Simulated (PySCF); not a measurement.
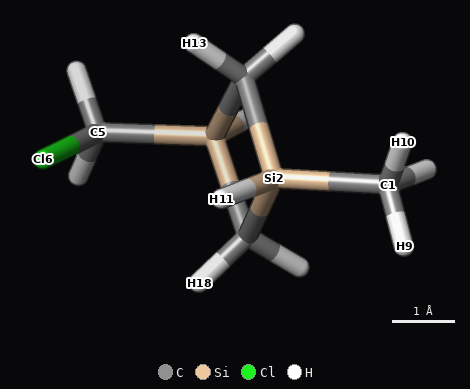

Fig. 1: The structure as given in the input (stick view, seen at a tilt; atoms are numbered from 1 in the order of the input). Bond lengths as drawn: C–Cl 1.78 Å, C–H 1.08 to 1.09 Å, C–Si 1.90 to 1.93 Å and H–Si 1.47 Å.

# C₄H₁₁ClSi₂: NMR shielding calculation

The run: NMR shielding calculation of C₄H₁₁ClSi₂, SMILES C[Si@H]1C[Si@H](CCl)C1. Method and program: common gauge origin PBE0/pcseg-1 NMR shielding, non-relativistic, gas phase (PySCF 2.14.0).

Some settings of this run were made unusual or wrong on purpose. The geometry comes from this level: GFN2-xTB. Figures and captions count atoms from 1; the log counts them from 0 in places.

Input:
```
{"job": {"kind": "nmr", "xc": "PBE0", "basis": "pcseg-1", "pop": false, "scf": {"guess": "1e", "max_cycle": 81}, "gauge": [2, 0, 0]}, "charge": 0, "multiplicity": 1}
C      2.893524    -0.075996    -0.071847
Si     1.179257     0.560208    -0.572519
C      0.059638    -0.781800    -1.382113
Si    -1.205209    -0.664163     0.047764
C     -2.872410     0.081834    -0.515046
Cl    -2.566440     1.585029    -1.420000
C     -0.069277     0.620958     0.893401
H      2.818961    -0.997986     0.496257
H      3.414283     0.650664     0.542602
H      3.509736    -0.271534    -0.943023
H      1.282408     1.805587    -1.340913
H      0.525467    -1.757129    -1.489017
H     -0.332284    -0.512896    -2.358528
H     -1.521671    -1.892125     0.789513
H     -3.516750     0.344709     0.319090
H     -3.422280    -0.577198    -1.181235
H      0.339239     0.296434     1.846044
H     -0.524949     1.591722     1.063155
```

The first line tells a small driver script what to run in PySCF; the rest is the geometry in Å.

Machine: 1 CPU thread, shared host.

Launch command:
```bash
OMP_NUM_THREADS=1 python <driver script> task.json out
```

The program's output:
```
final grid: 139528 points
cycle   1  E = -946.5015949758  dE =  1.844e+02  |g| = 1.752e+01  |ddm| = 1.083e+02
cycle   2  E = -990.0426968065  dE = -4.354e+01  |g| = 1.299e+01  |ddm| = 1.100e+02
cycle   3  E = -1096.4793015002  dE = -1.064e+02  |g| = 9.305e+00  |ddm| = 7.530e+01
cycle   4  E = -1060.3601495801  dE =  3.612e+01  |g| = 1.111e+01  |ddm| = 7.487e+01
cycle   5  E = -1175.9434870117  dE = -1.156e+02  |g| = 5.933e+00  |ddm| = 3.521e+01
cycle   6  E = -1164.0363887497  dE =  1.191e+01  |g| = 9.023e+00  |ddm| = 2.724e+01
cycle   7  E = -1190.2971841064  dE = -2.626e+01  |g| = 4.170e+00  |ddm| = 1.361e+01
cycle   8  E = -1194.8809281310  dE = -4.584e+00  |g| = 2.222e+00  |ddm| = 7.318e+00
cycle   9  E = -1197.4611675240  dE = -2.580e+00  |g| = 6.174e-01  |ddm| = 6.084e+00
cycle  10  E = -1197.5241824905  dE = -6.301e-02  |g| = 4.702e-01  |ddm| = 1.397e+00
cycle  11  E = -1197.5855035174  dE = -6.132e-02  |g| = 8.435e-02  |ddm| = 5.652e-01
cycle  12  E = -1197.5871285469  dE = -1.625e-03  |g| = 4.131e-02  |ddm| = 1.273e-01
cycle  13  E = -1197.5876490182  dE = -5.205e-04  |g| = 1.364e-02  |ddm| = 6.415e-02
cycle  14  E = -1197.5877097030  dE = -6.068e-05  |g| = 4.754e-03  |ddm| = 2.805e-02
cycle  15  E = -1197.5877154704  dE = -5.767e-06  |g| = 1.446e-03  |ddm| = 6.622e-03
cycle  16  E = -1197.5877160209  dE = -5.506e-07  |g| = 3.972e-04  |ddm| = 1.906e-03
cycle  17  E = -1197.5877160636  dE = -4.272e-08  |g| = 6.362e-05  |ddm| = 4.701e-04
cycle  18  E = -1197.5877160647  dE = -1.053e-09  |g| = 2.023e-05  |ddm| = 1.041e-04
cycle  19  E = -1197.5877160648  dE = -1.123e-10  |g| = 8.921e-06  |ddm| = 3.944e-05
converged SCF energy = -1197.5877160648

GIAO shielding tensors (ppm)
atom      isotropic    diamagn.    paramagn.     s11        s22        s33       span
  0 C      277.570     433.245    -155.675    221.752    301.243    309.716     87.964
  1 Si     412.715    1112.414    -699.698    312.813    451.608    473.726    160.913
  2 C      306.809     471.130    -164.321    221.566    310.987    387.873    166.308
  3 Si     348.306    1034.738    -686.432    280.363    371.435    393.119    112.756
  4 C      164.769     275.767    -110.998     37.455    135.284    321.568    284.113
  5 Cl    1001.605    1133.150    -131.545    810.178    992.608   1202.030    391.852
  6 C      317.753     489.678    -171.925    233.410    327.976    391.872    158.462
  7 H       92.187     142.194     -50.006     48.429    110.925    117.209     68.780
  8 H       76.041     103.781     -27.740     41.021     87.629     99.473     58.452
  9 H       69.872      87.584     -17.712     30.805     80.070     98.741     67.936
 10 H       60.042     100.464     -40.422    -24.110     66.269    137.966    162.076
 11 H       92.043     136.390     -44.347      2.257    100.206    173.668    171.411
 12 H       60.658      45.372      15.286    -31.203     44.548    168.628    199.831
 13 H       -1.018      -0.702      -0.315   -135.996    -22.508    155.451    291.447
 14 H      -54.800    -165.118     110.318   -181.659   -121.256    138.514    320.173
 15 H      -62.118    -182.090     119.972   -189.634   -130.806    134.085    323.719
 16 H      103.518     159.773     -56.255     15.007    118.391    177.155    162.149
 17 H       73.151      70.118       3.033    -17.437     63.952    172.937    190.374
```

Outcome:

| quantity | value |
| --- | --- |
| outcome | converged |
| total energy | −1197.587716 hartree |
| HOMO | −7.64 eV |
| LUMO | 0.33 eV |
| dipole moment | 1.95 D |
| isotropic shielding, C | 164.8 to 317.8 ppm |
| isotropic shielding, Si | 348.3 to 412.7 ppm |
| isotropic shielding, Cl | 1001.6 ppm |
| isotropic shielding, H | −62.1 to 103.5 ppm |
| wall time | 32 s |
| peak memory | 0.78 GiB |

Some settings of this run were drawn to be unusual or wrong; see gauge = [2, 0, 0]. It converged; results that depend on the unusual settings are not reference values.

Hardware used: one thread of Intel Xeon at 2.7 GHz. The machine was shared with other jobs.
